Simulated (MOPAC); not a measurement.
# CH4AlOS (SMILES C[O][Al][SH]): PM7

Aim: the vertical ionisation energy of CH4AlOS at PM7, from 2 runs. 

The results are computed with MOPAC 23.2.5.

14 further runs of the same task are left out: 14 set aside as unsound or not needed.

## Step 1: The structure to begin with

The species is CH4AlOS (8 atoms), meant as a doublet with charge 0. SMILES: `C[O][Al][SH]`. The shape was relaxed beforehand at PM7. This is one conformer, not always the lowest.

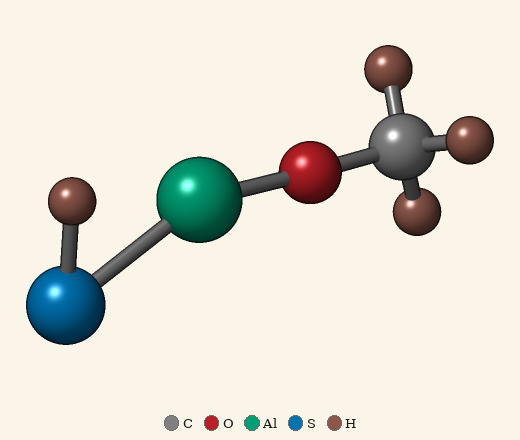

The structure, seen from a chosen angle (carbon grey, oxygen red, aluminium teal, sulfur blue, hydrogen brown).

## Step 2: Vibrational wavenumbers at PM7

ch4alos.mop reads:

```
PM7 CHARGE=0 FORCE DOUBLET THERMO UHF THREADS=1 AUX(PRECISION=6)
job CH4AlOS

C      0.333750 1     1.889571 1     0.228743 1
O      0.282942 1     0.551862 1    -0.104990 1
Al     0.261367 1    -1.056112 1    -0.542233 1
S     -0.517293 1    -3.097945 1    -0.400245 1
H      0.012887 1     2.474793 1    -0.646652 1
H     -0.345641 1     2.054098 1     1.079280 1
H      1.370693 1     2.137048 1     0.503067 1
H      0.544708 1    -2.858206 1    -1.317396 1
```

Launch:

```
$ mopac ch4alos.mop
```

ch4alos.out, cut to the lines that bear on the results:

```text
MOPAC v23.2.5
PM7 CALCULATION RESULTS
[...]
           Empirical Formula: C H4 O Al S  =     8 atoms
      MOLECULAR POINT GROUP   :   C1
[...]
 DIPOLE           X         Y         Z       TOTAL
 POINT-CHG.    -1.788     1.472    -0.011     2.316
 HYBRID        -1.796    -1.008     0.006     2.059
 SUM           -3.584     0.464    -0.005     3.614
          GRADIENT NORM =   0.00727
[...]
          ZERO POINT ENERGY      30.527 KCAL/MOL
[...]
 FREQUENCY            24.16         C 1 -- H 7         +32.2% (999.0%)      5.0%
[...]
 FREQUENCY           104.50         C 1 -- O 2         +27.8% (457.8%)      0.0%
[...]
 FREQUENCY          2270.30         S 4 -- H 8         +51.3% ( 99.8%)     97.6%
[...]
 FREQUENCY          2645.26         C 1 -- H 5         +56.3% ( 77.4%)     98.9%
[...]
 FREQUENCY          2645.47         C 1 -- H 6         +64.2% ( 82.6%)     99.6%
[...]
 FREQUENCY          2735.36         C 1 -- H 7         +33.5% ( 55.5%)     96.3%
[...]
   TEMP. (K)   PARTITION FUNCTION   H.O.F.    ENTHALPY  HEAT CAPACITY ENTROPY
                                   KCAL/MOL   CAL/MOLE    CAL/K/MOL  CAL/K/MOL
 298.00  VIB.     0.7615D+02                  2146.3042    12.1561    15.8124
         ROT.     0.8320D+05                   888.2803     2.9808    25.4939
         INT.     0.6336D+07                  3034.5845    15.1369    41.3064
         TRA.     0.8404D+27                  1480.4672     4.9680    39.4374
         TOT.                      -62.805    4515.0516    20.1049    80.7438
 200.00  VIB.     0.2150D+02                  1095.1747     9.3341    11.5724
         ROT.     0.4575D+05                   596.1613     2.9808    24.3053
[...]
           FORCE CONSTANT IN CARTESIAN COORDINATES (Millidynes/A)
    ATOM   CHEMICAL       X               Y               Z
   NUMBER   SYMBOL  FORCE CONSTANT  FORCE CONSTANT  FORCE CONSTANT
      1       C        7.741177        6.253254        6.253741
      2       O       12.781614        1.122277        1.041191
      3      Al       10.061498        1.275609        0.315299
      4       S        3.214415        3.543137        0.008666
      5       H        1.196660        1.021345        3.163025
      6       H        1.191497        3.575154        0.615251
      7       H        1.197494        1.686301        2.498783
      8       H        0.730758        2.921347        0.025320
[...]
 * JOB ENDED NORMALLY *
[...]
```

Wall time 0.46 s (1 thread of Intel Xeon Platinum 8259CL at 2.50GHz (Skylake/Cascade Lake), shared host).

## Step 3: The singlet cation: the energy at PM7

mol.mop reads:

```
PM7 1SCF DISP CHARGE=1 THREADS=1 AUX(PRECISION=6)
energy of CH4AlOS

C      0.333750 1     1.889571 1     0.228743 1
O      0.282942 1     0.551862 1    -0.104990 1
Al     0.261367 1    -1.056112 1    -0.542233 1
S     -0.517293 1    -3.097945 1    -0.400245 1
H      0.012887 1     2.474793 1    -0.646652 1
H     -0.345641 1     2.054098 1     1.079280 1
H      1.370693 1     2.137048 1     0.503067 1
H      0.544708 1    -2.858206 1    -1.317396 1
```

Launch:

```
$ mopac mol.mop
```

mol.out, cut to the lines that bear on the results:

```text
MOPAC v23.2.5
PM7 CALCULATION RESULTS
[...]
           Empirical Formula: C H4 O Al S  =     8 atoms
      MOLECULAR POINT GROUP   :   C1
[...]
     SCF FIELD WAS ACHIEVED
[...]
                              SUM =        112.26277 KCAL/MOL = FINAL HEAT OF FORMATION
          TOTAL ENERGY            =       -707.66565 EV
          ELECTRONIC ENERGY       =      -1863.42895 EV
          CORE-CORE REPULSION     =       1155.76330 EV
          COSMO AREA              =        130.29 SQUARE ANGSTROMS
          COSMO VOLUME            =        116.95 CUBIC ANGSTROMS
          IONIZATION POTENTIAL    =         15.051088 EV
          HOMO LUMO ENERGIES (EV) =        -15.051 -6.025
          NO. OF FILLED LEVELS    =         11
          MOLECULAR WEIGHT        =         91.0835         POINT GROUP:  C1
[...]
                             CARTESIAN COORDINATES
   1    C        0.333750000     1.889571000     0.228743000
   2    O        0.282942000     0.551862000    -0.104990000
   3   Al        0.261367000    -1.056112000    -0.542233000
   4    S       -0.517293000    -3.097945000    -0.400245000
   5    H        0.012887000     2.474793000    -0.646652000
   6    H       -0.345641000     2.054098000     1.079280000
   7    H        1.370693000     2.137048000     0.503067000
   8    H        0.544708000    -2.858206000    -1.317396000
           Empirical Formula: C H4 O Al S  =     8 atoms
      MOLECULAR POINT GROUP   :   C1
[...]
              NET ATOMIC CHARGES AND DIPOLE CONTRIBUTIONS
  ATOM NO.   TYPE          CHARGE      No. of ELECS.   s-Pop       p-Pop       d-Pop
    1          C          -0.070107        4.0701     1.09417     2.97594
    2          O          -0.339383        6.3394     1.59272     4.74666
    3         Al           0.572389        2.4276     0.11671     1.49904     0.81186
    4          S           0.212961        5.7870     1.86728     3.81063     0.10912
    5          H           0.156156        0.8438     0.84384
    6          H           0.160103        0.8399     0.83990
    7          H           0.155647        0.8444     0.84435
    8          H           0.152233        0.8478     0.84777
 DIPOLE           X         Y         Z       TOTAL
 POINT-CHG.     0.751     0.211    -0.636     1.007
 HYBRID         1.357     0.181    -1.208     1.826
 SUM            2.108     0.392    -1.844     2.828
[...]
 * JOB ENDED NORMALLY *
[...]
```

It took 0.06 s on 1 thread of Intel Xeon Platinum 8259CL at 2.50GHz (Skylake/Cascade Lake), shared host.

## Step 4: Outcome

At PM7:

| quantity | value |
| --- | --- |
| run 2, PM7: heat of formation | -62.8 kcal/mol |
| run 2, PM7: lowest harmonic wavenumber | 24 cm⁻¹ |
| run 2, PM7: highest harmonic wavenumber | 2735 cm⁻¹ |
| run 2, PM7: zero-point energy | 127.7 kJ/mol |
| singlet cation: total energy | -26.00623 Eh |
| singlet cation: HOMO energy | -15.05 eV |
| singlet cation: LUMO energy | -6.03 eV |
| singlet cation: HOMO–LUMO gap | 9.03 eV |
| singlet cation: dispersion energy | -1.12 kJ/mol |
| singlet cation: heat of formation | 112.3 kcal/mol |
| vertical ionisation energy (to the singlet cation) | 7.592 eV |

What this shows: Removing an electron at fixed nuclei costs 7.59 eV (175 kcal/mol). Only the singlet of the ionised species was computed; a triplet could lie lower. All 18 modes (run 2, PM7) are real, though the softest (24 cm⁻¹) is within numerical noise.
